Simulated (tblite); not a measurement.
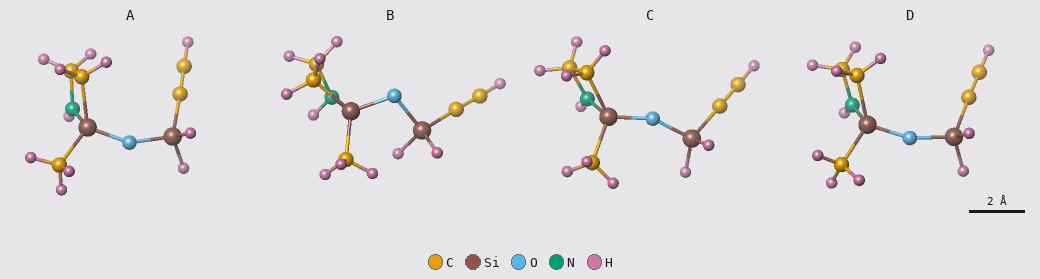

4 geometries from one relaxation of C$_{5}$H$_{11}$NOSi$_{2}$, in shuffled order. The picture is a ball-and-stick view, seen at a tilt.

All numbers below come from GFN2-xTB geometry optimisation, gas phase in tblite 0.8.0. 

Q: Order the frames from highest to lowest energy.

A: B, C, D, A. They are steps 0, 66, 179, 282, at +1.689 eV, +0.062 eV, +0.026 eV relative to the last. The energy falls by 1.689 eV in 282 geometry steps. The largest move after the best rigid fit is that of an H atom, 2.47 Å. By element the largest moves are H 2.47 Å, O 1.73 Å, C 1.72 Å, Si 0.62 Å, N 0.43 Å. Some distances before and after: Si–Si 2.747 → 3.142 Å, O–Si 1.737 → 1.626 Å, C–Si 1.833 → 1.910 Å, O–Si 1.693 → 1.630 Å. Among the angles between lasting bonds that change: Si–O–Si 106.4° → 149.6°, Si–N–H 116.5° → 139.4°, O–Si–C 113.1° → 104.8°. Among other motions, torsion angles change about O–Si by about 145°, O–Si by about 140°, C–Si by about 30°. Cost: 5 s on 1 thread of Arm Neoverse N1, on a shared host.
